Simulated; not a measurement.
## What YSb (model cell, started as CsCl type) distorts into

Which phase does YSb (model cell, started as CsCl type) fall into along its unstable mode, and how much energy does it gain?

Main program and level: unnamed code; DFT PBE, scalar-relativistic, plane waves, PAW.

The structure was built from a prototype and need not be the compound's stable phase.

### 1. The starting structure

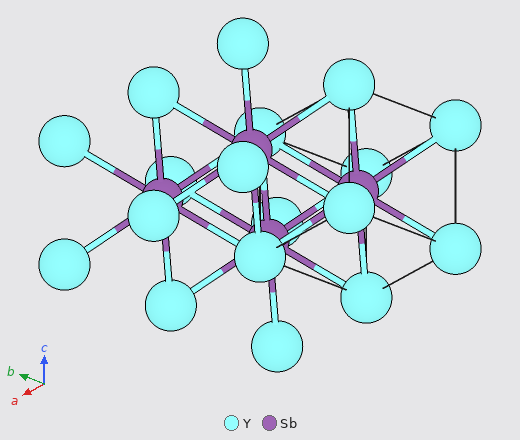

The cell as given, from a free direction (yttrium light teal, antimony purple). 2×2×1 cells are drawn. Some periodic images of atoms are drawn too.

### 2. Phonons on a q mesh

The cell comes from relaxations at this level that are not shown. Stability and thermal properties need the whole zone. Linear response on a 4×4×4 q mesh gives force constants as far as a supercell of that size would.

The input, input.yaml:

```yaml
crystal:
  lattice:
    - [3.8018318259, 0.0, 0.0]
    - [0.0, 3.8018318259, 0.0]
    - [0.0, 0.0, 3.8018318259]
  atoms:
    - { symbol: "Y", position: [0.0, 0.0, 0.0] }
    - { symbol: Sb, position: [0.5, 0.5, 0.5] }
kpoints:
  mp_grid: { grid: [12, 12, 12] }
hamiltonian:
  xc: pbe
scf:
  occupations: { method: methfessel_paxton, width: 0.2 }
output:
  eigenvalues: true
phonons:
  method: dfpt
  qmesh: [4, 4, 4]
  temperatures: { t_max: 1000, t_step: 50 }
  qpath:
    path:
      - [[0.0, 0.0, 0.0], [0.0, 0.5, 0.0], [0.5, 0.5, 0.0], [0.0, 0.0, 0.0], [0.5, 0.5, 0.5], [0.0, 0.5, 0.0]]
      - [[0.5, 0.5, 0.5], [0.5, 0.5, 0.0]]
    npoints: 10
```

Started as:

```sh
dft run input.yaml --threads 4 --pin off --max-ram 7168MiB --backend cpu --events-out ev --progress --plain --runs-dir out
```

Numbers of over 12 decimals in the logs are rounded to 6 here.

Log:

```text
Engine: dft, aarch64-unknown-linux-gnu
Pseudopotentials: kind: paw
Pseudopotential: Y, paw, valence charge 11, recommended cutoff 420 eV (normal), Y.paw
Pseudopotential: Sb, paw, valence charge 15, recommended cutoff 420 eV (normal), Sb.paw
Functional definition: PBE
  parameter kappa = 0.804
  parameter beta = 0.066725
  exchange = pbe_x(kappa = kappa, mu = beta*pi^2/3)
  correlation = pbe_c(beta = beta)
Crystal: 2 atoms, lattice volume = 54.951 Å³
Basis set: ecut = 420 eV, 1045 PW (Γ), exchange–correlation on 54×54×54 points (8 copies of the dense FFT grid, shifted against one another)
Bands: 17, of which v1, the nominal top of the filled ones, is band 13 counted from 1 (12 counted from 0)
Symmetry: 48 space group operations
k-points: 84 of 1728
Non-local potential: Y, projectors of the file, l = 0: 3, l = 1: 2, l = 2: 2, l = 3: 1
Non-local potential: Sb, projectors of the file, l = 0: 2, l = 1: 2, l = 2: 2, l = 3: 2
PAW form: soft (Blöchl's): semilocal exchange-correlation on the pseudo side does not see the compensation charge
PAW one-centre angular grid: Y, 590 points (default); XC on 64 Gauss nodes
PAW one-centre angular grid: Sb, 590 points (default); XC on 64 Gauss nodes
Initial density: superposition of atomic densities (neutral atoms: chi_scale 0, normalization atom), corrected by the library's trained network
Initial wavefunctions: pseudopotential atomic-orbital guess
Functional: x = pbe(κ = 0.804, μ = 0.219515), c = pbe(β = 0.066725)
SCF iter   1: F=—  HF=-10334.828415 eV  |F-HF|=—  |Δ(HF+E_count)|=         —  Δρ=5.73e-3  dr2=3.91e-2  ethr=1.77e-3  ⟨swp⟩=5.2  Hψ=6718  notcnv=0
preconditioner: auto → Kerker (q_TF=auto, 2.408 Å⁻¹)  [metal: Δε(μ)=0.016 eV  Ē_g=6.259 eV  σ=0.200 eV  W_gap=0.07  n_scr=18 (ndim 8)  ℏωp=14.2 eV  f_vac=0.000  D(μ)=1.54/eV (n_scr^D=6)]
SCF iter   2: F=—  HF=-10334.821481 eV  |F-HF|=—  |Δ(HF+E_count)|=   6.93e-3  S|Δr|=    0.00e0  Δρ=3.01e-3  dr2=9.62e-3  ethr=1.51e-4  ⟨swp⟩=1.0  Hψ=2103  notcnv=0
SCF iter   3: F=—  HF=-10334.819992 eV  |F-HF|=—  |Δ(HF+E_count)|=   1.49e-3  S|Δr|=    0.00e0  Δρ=6.84e-4  dr2=2.71e-4  ethr=3.70e-5  ⟨swp⟩=2.0  Hψ=1691  notcnv=0
SCF iter   4: F=—  HF=-10334.820002 eV  |F-HF|=—  |Δ(HF+E_count)|=   1.02e-5  S|Δr|=    0.00e0  Δρ=2.50e-4  dr2=2.71e-5  ethr=1.04e-6  ⟨swp⟩=2.9  Hψ=2307  notcnv=0
SCF iter   5: F=—  HF=-10334.820016 eV  |F-HF|=—  |Δ(HF+E_count)|=   1.40e-5  S|Δr|=    0.00e0  Δρ=5.36e-5  dr2=1.53e-6  ethr=1.04e-7  ⟨swp⟩=2.4  Hψ=2219  notcnv=0
SCF iter   6: F=—  HF=-10334.820017 eV  |F-HF|=—  |Δ(HF+E_count)|=   9.42e-7  S|Δr|=    0.00e0  Δρ=8.77e-6  dr2=2.98e-8  ethr=5.90e-9  ⟨swp⟩=2.2  Hψ=1895  notcnv=0
SCF iter   7: F=—  HF=-10334.820017 eV  |F-HF|=—  |Δ(HF+E_count)|=   2.74e-8  S|Δr|=    0.00e0  Δρ=2.09e-6  dr2=1.60e-9  ethr=1.15e-10  ⟨swp⟩=2.4  Hψ=2481  notcnv=0
SCF iter   8: F=—  HF=-10334.820017 eV  |F-HF|=—  |Δ(HF+E_count)|=  3.60e-10  S|Δr|=    0.00e0  Δρ=3.21e-7  dr2=4.09e-11  ethr=6.14e-12  ⟨swp⟩=2.0  Hψ=2446  notcnv=0
SCF iter   9: F=-10334.820017 eV  HF=-10334.820017 eV  |F-HF|=0.00e0  |Δ(HF+E_count)|=  2.00e-11  S|Δr|=    0.00e0  Δρ=3.94e-8  dr2=5.35e-13  ethr=1.00e-12  ⟨swp⟩=5.4  Hψ=5708  notcnv=0
SCF 1 converged in 9 iterations: F = -10334.820017 eV  dr2 = 5.35e-13
  greatest PAW one-centre occupation: 0.995 electrons in one spin orbital (limit 2), on the Sb atom at site 1 (counted from 0), in its partial waves of l = 2
Initial density: read from a saved state, or passed on in memory by an earlier SCF of this step, an earlier step, the calling program or the single point that the run made first
iter 1 solved again at ethr=2.05e-7 eV; its pass at ethr=3.10e-3 eV (dr2=5.33e-5 eV) is discarded
SCF iter   1: F=—  HF=-10334.820016 eV  |F-HF|=—  |Δ(HF+E_count)|=         —  Δρ=1.09e-6  dr2=2.71e-10  ethr=2.05e-7  ⟨swp⟩=3.2  Hψ=10673  notcnv=0
eigensolver tolerance schedule: the retry pair's looser diagonalisation over-reported the residual by 196290.92 of it (diagonalisation noise at an unbounded share of the residual, at the tolerance the schedule requests for it); recorded, not acted on — ethr = c·dr2/N_el stays at c = 1.0e-1
preconditioner: auto → Kerker (q_TF=auto, 2.408 Å⁻¹)  [metal: Δε(μ)=0.009 eV  Ē_g=6.164 eV  σ=0.200 eV  W_gap=0.04  n_scr=18 (ndim 8)  ℏωp=14.2 eV  f_vac=0.000  D(μ)=1.76/eV (n_scr^D=18)]
SCF iter   2: F=—  HF=-10334.820017 eV  |F-HF|=—  |Δ(HF+E_count)|=   9.68e-7  S|Δr|=    0.00e0  Δρ=6.25e-7  dr2=9.79e-11  ethr=1.04e-12  ⟨swp⟩=3.7  Hψ=3809  notcnv=0
SCF iter   3: F=—  HF=-10334.820017 eV  |F-HF|=—  |Δ(HF+E_count)|=  4.37e-11  S|Δr|=    0.00e0  Δρ=3.93e-7  dr2=3.75e-11  ethr=1.00e-12  ⟨swp⟩=1.0  Hψ=1428  notcnv=0
SCF iter   4: F=—  HF=-10334.820017 eV  |F-HF|=—  |Δ(HF+E_count)|=  1.82e-11  S|Δr|=    0.00e0  Δρ=2.11e-7  dr2=1.05e-11  ethr=1.00e-12  ⟨swp⟩=1.0  Hψ=1428  notcnv=0
SCF iter   5: F=-10334.820017 eV  HF=-10334.820017 eV  |F-HF|=5.46e-12  |Δ(HF+E_count)|=  1.82e-12  S|Δr|=    0.00e0  Δρ=1.17e-7  dr2=3.13e-12  ethr=1.00e-12  ⟨swp⟩=2.4  Hψ=3078  notcnv=0
SCF 2 converged in 5 iterations: F = -10334.820017 eV  dr2 = 3.13e-12
phonons: the bands overlap, so this run is a metal and interpolates without the dipole-dipole term. If the crystal is really an insulator or semiconductor, its LO-TO splitting is missing
NSCF: frozen V_eff on 84 k-points
NSCF: frozen V_eff on 196 k-points
DFPT response loops at q = (0, 0, 0) (fractional): preconditioner auto → Kerker (q_TF=auto, 2.408 Å⁻¹) (partly filled bands, converged f_vac=0.000); β = 1.00, the filter's whole step (`scf.mixing.beta` (0.50) is not read by the response loops under this deck's `scf.mixing.preconditioner`; to damp them name `kerker` or `kerker_dos`, under which they read `scf.mixing.beta`, and type it under 1.00, their step now; both keys bind the ground state too); Broyden in place of MSR1
NSCF: frozen V_eff on 1176 k-points
DFPT response loops at q = (0, 0, 0.25) (fractional): mixed as the last ones told, above
NSCF: frozen V_eff on 686 k-points
DFPT response loops at q = (0, 0, -0.5) (fractional): mixed as the last ones told, above
NSCF: frozen V_eff on 2016 k-points
DFPT response loops at q = (0, 0.25, 0.25) (fractional): mixed as the last ones told, above
NSCF: frozen V_eff on 1176 k-points
DFPT response loops at q = (0, 0.25, -0.5) (fractional): mixed as the last ones told, above
NSCF: frozen V_eff on 686 k-points
DFPT response loops at q = (0, -0.5, -0.5) (fractional): mixed as the last ones told, above
NSCF: frozen V_eff on 1872 k-points
DFPT response loops at q = (0.25, 0.25, 0.25) (fractional): mixed as the last ones told, above
NSCF: frozen V_eff on 2016 k-points
DFPT response loops at q = (0.25, 0.25, -0.5) (fractional): mixed as the last ones told, above
NSCF: frozen V_eff on 1176 k-points
DFPT response loops at q = (0.25, -0.5, -0.5) (fractional): mixed as the last ones told, above
NSCF: frozen V_eff on 392 k-points
DFPT response loops at q = (-0.5, -0.5, -0.5) (fractional): mixed as the last ones told, above
SCF converged after 9 iterations
Stability not checked: this state was not tested for a lower state beside it, because cold or Methfessel-Paxton smearing, or corrected tetrahedra, fill the levels in a way that the test cannot read (fill_not_monotonic; see scf.lower_state_search)
Free energy (F): -10334.820017 eV
Harris-Foulkes:  -10334.820017 eV  (|F-HF|=0.00e0)
Internal energy: -10334.821375 eV  (E = F + TS)
E sigma→0 (E₀):  -10334.820357 eV
Entropy (-TS):   0.001358 eV (0.679 meV/atom)
Fermi energy:    11.540290 eV
--- Per-component energies (eV) ---
  E_band       = -240.008474
  E_kinetic    = 513.336474
  E_local      = -2052.490123  (includes V_loc(G=0)·N_el)
  E_nonlocal   = 412.785008
  E_hartree    = 866.521026
  E_xc         = -312.756021
  E_vxc        = -296.750957  (∫ρ·V_xc dr)
  E_paw        = -7401.920171  (= ΣΔE_a)
  E_vpaw       = -549.930912  (= ΣTr[D̂ρ^β])
  E_aug_tail   = 0.000002  (compensation charges beyond the density's cutoff)
  E_ewald      = -2360.297569
  E_smearing   = 0.001358  (= −TS)
  E_closure    = 0.000000  (closes the sum)
  Σ components = -10334.820017   (vs F -10334.820017, Δ=0.00e0)
--- Band table (eV; the first three rows and the last of 84) ---
  k-point 0: bands = [... 9 lower, 0.9718, 10.8849, 10.8849, 11.8850, 11.8850, 11.8850, 14.5900, 14.5900]
  k-point 1: bands = [... 9 lower, 1.0404, 10.4089, 10.9236, 11.7874, 11.7874, 12.0149, 14.6020, 14.7286]
  k-point 2: bands = [... 9 lower, 1.2391, 9.4045, 11.0345, 11.5517, 11.5517, 12.4160, 14.6354, 15.0992]
  k-point 83: bands = [... 9 lower, 4.0945, 7.7583, 7.7583, 7.7583, 14.3159, 14.3159, 14.3159, 16.0506]
--- Phonons (Γ-DFPT): 2 representative perturbations + reference (Σ response iterations 6) ---
  ASR residual: 1.262e-5 → 0.000e0 eV/Å²; symmetrization residual: 2.291e-5 eV/Å²
  ASR residual per site (eV/Å²): 2.25e-6 1.26e-5
  Γ frequencies (cm⁻¹): 0.00 0.00 0.00 96.28 96.28 96.28
--- Phonons (arbitrary-q DFPT): 10 irreducible q on the 4×4×4 mesh ---
  q = [0.0000, 0.0000, 0.0000] (star 1, of the zone-centre solve; hermiticity 2.62e-5, symmetrization 5.22e-12): -0.00 -0.00 0.00 96.28 96.28 96.28
  q = [0.0000, 0.0000, 0.2500] (star 6, 4 solved perturbations in 1848 linear systems a pass and spin channel, the states on 588 of 1728 k-point pairs; hermiticity 2.91e-5, symmetrization 2.15e-12): -50.06 -50.06 79.77 80.21 80.21 113.45
  q = [0.0000, 0.0000, -0.5000] (star 3, 4 solved perturbations in 1078 linear systems a pass and spin channel, the states on 343 of 1728 k-point pairs; hermiticity 6.15e-14, symmetrization 6.49e-13): -72.88 -72.88 59.19 59.19 113.21 120.21
  q = [0.0000, 0.2500, 0.2500] (star 12, 4 solved perturbations in 3108 linear systems a pass and spin channel, the states on 1008 of 1728 k-point pairs; hermiticity 1.03e-5, symmetrization 4.91e-13): -51.04 56.64 76.34 79.07 92.32 127.84
  q = [0.0000, 0.2500, -0.5000] (star 12, 6 solved perturbations on 588 of 1728 k-point pairs; hermiticity 6.19e-6, symmetrization 1.95e-13): -43.92 53.73 69.68 71.07 118.28 135.95
  q = [0.0000, -0.5000, -0.5000] (star 3, 4 solved perturbations in 1078 linear systems a pass and spin channel, the states on 343 of 1728 k-point pairs; hermiticity 1.08e-5, symmetrization 1.68e-13): -80.13 -45.39 59.05 59.05 141.26 141.26
  q = [0.2500, 0.2500, 0.2500] (star 8, 2 solved perturbations on 936 of 1728 k-point pairs; hermiticity 7.78e-6, symmetrization 3.67e-13): 52.97 52.97 76.42 100.42 112.28 112.28
  q = [0.2500, 0.2500, -0.5000] (star 12, 4 solved perturbations in 3108 linear systems a pass and spin channel, the states on 1008 of 1728 k-point pairs; hermiticity 6.02e-6, symmetrization 4.70e-12): 59.85 67.77 73.49 85.01 119.26 135.73
  q = [0.2500, -0.5000, -0.5000] (star 6, 4 solved perturbations in 1848 linear systems a pass and spin channel, the states on 588 of 1728 k-point pairs; hermiticity 9.31e-6, symmetrization 4.59e-13): 73.07 77.65 77.65 85.33 132.66 132.66
  q = [-0.5000, -0.5000, -0.5000] (star 1, 2 solved perturbations on 196 of 1728 k-point pairs; hermiticity 2.12e-13, symmetrization 7.73e-12): 93.51 93.51 93.51 114.40 114.40 114.40
  sum rule: each row above includes the acoustic sum rule's correction from the zone centre's row sums; it moved no ω² by more than (0.17 cm⁻¹)²
  mesh force constants: q→R imaginary residual 3.19e-18; ASR residual 1.262e-5 → 0.000e0 eV/Å²; symmetrization residual 1.332e-15 eV/Å²
  interpolated dispersion: 62 rows × 6 modes
  density of states and harmonic sums: on the 16×16×16 q-mesh, interpolated from the force constants of a 4×4×4 supercell (no non-analytic term)
  largest difference from the sums on the solved wave vectors: F 8.26e-3 eV, S 1.62e-5 and C_V 4.98e-6 eV/K
  zero-point energy: 0.028259 eV/cell   skipped modes (ω ≤ 0): 148, of them read as no rigid motion or as one in doubt: 145 (8.540e-1 modes/cell left out, lowest -80.13 cm⁻¹)   left out of the sums: 1.42e-1 of the cell's modes: C_V's classical limit lies that fraction below 3 k_B per atom; for a crystal, a wire or a layer, F and S can be off by more, and a phonons.interpolated_qmesh denser along its periods is the remedy for the sampling
```

Elapsed: 7.2 min, on 4 threads of Arm Neoverse V1, shared host; peak memory 2.3 GiB.

This step gave:

```yaml
volume_per_atom: 27.48 Å³
gap_on_the_k_mesh: 0 eV
sum_rule_residual_before_enforcement: 1.26e-5 eV/Å²
lowest_frequency_on_the_path: -80.13 cm⁻¹
point_group: m-3m
highest_frequency_on_the_path_or_at_a_solved_wavevector: 141.7 cm⁻¹
highest_optical_mode_at_the_zone_centre_no_lo_to_term: 96.28 cm⁻¹
lowest_optical_zone_centre_mode: 96.28 cm⁻¹
lowest_mode_on_the_q_mesh_acoustic_modes_at_gamma_apart: -80.13 cm⁻¹
```

Frequencies (cm⁻¹) solved at each irreducible wavevector; negative means imaginary. Frequencies by wavevector, by row:

```
q in reciprocal lattice units  star  mode 1  mode 2  mode 3  mode 4  mode 5  mode 6
                        0 0 0     1       0       0       0    96.3    96.3    96.3
                     0 0 0.25     6   -50.1   -50.1    79.8    80.2    80.2   113.5
                     0 0 -0.5     3   -72.9   -72.9    59.2    59.2   113.2   120.2
                  0 0.25 0.25    12     -51    56.6    76.3    79.1    92.3   127.8
                  0 0.25 -0.5    12   -43.9    53.7    69.7    71.1   118.3   135.9
                  0 -0.5 -0.5     3   -80.1   -45.4      59      59   141.3   141.3
               0.25 0.25 0.25     8      53      53    76.4   100.4   112.3   112.3
               0.25 0.25 -0.5    12    59.9    67.8    73.5      85   119.3   135.7
               0.25 -0.5 -0.5     6    73.1    77.7    77.7    85.3   132.7   132.7
               -0.5 -0.5 -0.5     1    93.5    93.5    93.5   114.4   114.4   114.4
```

Interpolated from a 4×4×4 q mesh. The phonon branches at the labelled points (cm⁻¹):

```
    point  branch 1  branch 2  branch 3  branch 4  branch 5  branch 6
        Γ         0         0         0        96        96        96
        X       -73       -73        59        59       113       120
        M       -80       -45        59        59       141       141
        Γ         0         0         0        96        96        96
        R        94        94        94       114       114       114
        X       -73       -73        59        59       113       120
jump to R        94        94        94       114       114       114
        M       -80       -45        59        59       141       141
```

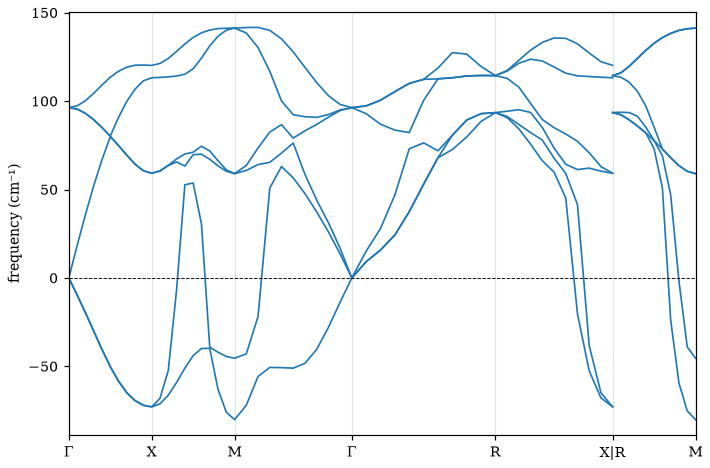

Phonon branches along the path.

Symmetry leaves 10 wavevectors to solve. The lowest mode among them, the acoustic zeros apart, lies at q = (0, -0.5, -0.5) and is imaginary, 80.1i cm⁻¹, so the energy falls along it.

### 3. The mode frozen in, largest atomic shift 0 Å

The mode followed lies at q = (0, 0, -0.5) with frequency 72.9i cm⁻¹ and is 2-fold degenerate, one of the unstable modes though not the softest. At small amplitude the distorted cell has space group no. 51 by a symmetry search on the positions. The undistorted cell that holds it gives the zero of energy on the same k mesh.

System of this step: YSb (model cell, started as CsCl type). Symmetry: Pm-3m, No. 221, cubic system. Conventional cell: a = 3.802 Å, b = 3.802 Å, c = 3.802 Å, α = 90.00°, β = 90.00°, γ = 90.00°. Nearest to Y lie 8 Sb at 3.29 Å. Sb has 8 Y at 3.29 Å nearest. Farther neighbours are not listed.

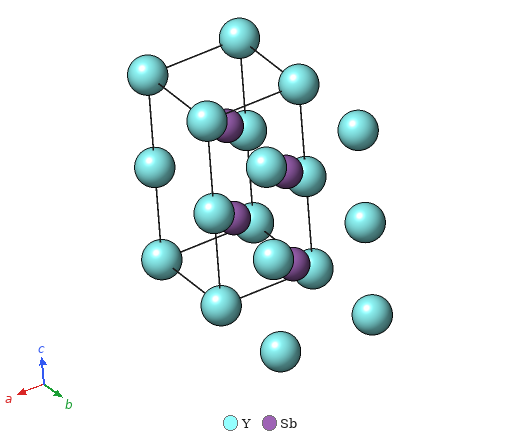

The cell of this step (yttrium teal, antimony purple). 1×2×1 cells are drawn. Some periodic images of atoms are drawn too.

The input, input.yaml:

```yaml
crystal:
  lattice:
    - [3.8018318259, 0.0, 0.0]
    - [0.0, 3.8018318259, 0.0]
    - [0.0, 0.0, 7.6036636518]
  atoms:
    - { symbol: "Y", position: [0.0, 0.0, 0.0] }
    - { symbol: "Y", position: [0.0, 0.0, 0.5] }
    - { symbol: Sb, position: [0.5, 0.5, 0.25] }
    - { symbol: Sb, position: [0.5, 0.5, 0.75] }
kpoints:
  mp_grid: { grid: [12, 12, 6] }
hamiltonian:
  xc: pbe
scf:
  occupations: { method: methfessel_paxton, width: 0.2 }
output:
  forces: true
  stress: true
  eigenvalues: true
```

Log:

```text
[...]
Crystal: 4 atoms, lattice volume = 109.903 Å³
Basis set: ecut = 420 eV, 2153 PW (Γ), exchange–correlation on 54×54×108 points (8 copies of the dense FFT grid, shifted against one another)
Bands: 32, of which v1, the nominal top of the filled ones, is band 26 counted from 1 (25 counted from 0)
Symmetry: 32 space group operations
[...]
k-points: 112 of 864
[...]
k-point 0: bands = [... 22 lower, 10.8285, 10.8849, 10.8849, 11.6051, 11.8850, 11.8850, 11.8850, 14.5900, ... 2 higher]
  k-point 1: bands = [... 22 lower, 10.8833, 10.8833, 10.9236, 11.5433, 11.7874, 11.7874, 12.0148, 14.6020, ... 2 higher]
  k-point 2: bands = [... 22 lower, 11.0345, 11.0408, 11.0408, 11.3878, 11.5517, 11.5517, 12.4160, 13.9367, ... 2 higher]
  k-point 111: bands = [... 22 lower, 8.0596, 8.0596, 9.7937, 9.7937, 11.9029, 11.9029, 13.6545, 13.6545, ... 2 higher]
[key lines of the parts left out:]
SCF converged after 6 iterations
Free energy (F): -20669.640034 eV
Fermi energy:    11.540274 eV
P = ⅓ Tr σ = 0.0096 GPa (0.096 kbar)
```

Run time: 5.2 s. Hardware: 4 threads; peak memory 0.59 GiB; 20 s of CPU time.

This step gave:

| Item | Value |
| --- | --- |
| pressure | 0.009638 GPa |
| energy from the undistorted cell | 0 meV/atom |

The run ends at a pressure of 0.01 GPa.

### 4. The mode frozen in, largest atomic shift 0.22 Å

The atoms are moved along the unstable eigenvector, the largest shift by 0.22 Å, with the cell fixed.

input.yaml, the sections that differ from step 3:

```yaml
crystal:
  lattice:
    - [3.8018318259, 0.0, 0.0]
    - [0.0, 3.8018318259, 0.0]
    - [0.0, 0.0, 7.6036636518]
  atoms:
    - { symbol: "Y", position: [-0.0578668416, 0.0, 0.0] }
    - { symbol: "Y", position: [0.0578668416, 0.0, 0.5] }
    - { symbol: Sb, position: [0.5, 0.5, 0.25] }
    - { symbol: Sb, position: [0.5, 0.5, 0.75] }
# kpoints, hamiltonian, scf, output: as in step 3
```

Log:

```text
[...]
Crystal: 4 atoms, lattice volume = 109.903 Å³
Basis set: ecut = 420 eV, 2153 PW (Γ), exchange–correlation on 54×54×108 points (8 copies of the dense FFT grid, shifted against one another)
Bands: 32, of which v1, the nominal top of the filled ones, is band 26 counted from 1 (25 counted from 0)
Symmetry: 8 space group operations
[...]
k-points: 196 of 864
[...]
k-point 0: bands = [... 22 lower, 10.8839, 10.9425, 10.9831, 11.0121, 11.8355, 11.8802, 12.5210, 14.1219, ... 2 higher]
  k-point 1: bands = [... 22 lower, 10.8169, 10.8271, 10.9765, 11.1130, 11.7372, 12.0875, 12.3835, 14.2102, ... 2 higher]
  k-point 2: bands = [... 22 lower, 10.7780, 10.8932, 10.9852, 11.3681, 11.4996, 12.0630, 12.5514, 13.9548, ... 2 higher]
  k-point 195: bands = [... 22 lower, 8.0636, 8.0636, 9.7271, 9.7271, 11.8967, 11.8967, 13.7525, 13.7525, ... 2 higher]
[key lines of the parts left out:]
SCF converged after 6 iterations
Free energy (F): -20669.674818 eV
Fermi energy:    11.532903 eV
P = ⅓ Tr σ = 0.4172 GPa (4.172 kbar)
```

Run time: 9.1 s. Hardware: 4 threads; peak memory 0.75 GiB.

This step gave:

* pressure: 0.4172 GPa
* energy from the undistorted cell: -8.903 meV/atom

The energy, extrapolated to zero smearing, is -8.90 meV/atom against the undistorted cell.

The run ends at a pressure of 0.42 GPa, with forces up to 0.036 eV/Å.

[end of part 1 of 3]

[Logs are printed without paths, hosts, clocks, repeated set-up lines and the standing remarks that a program may print on its own settings, such as how far it seeks lower states.]

[Hosts, paths, dates, database ids (printed as entryN), source tags and the programs' standing remarks are cut or masked in the printed files.]
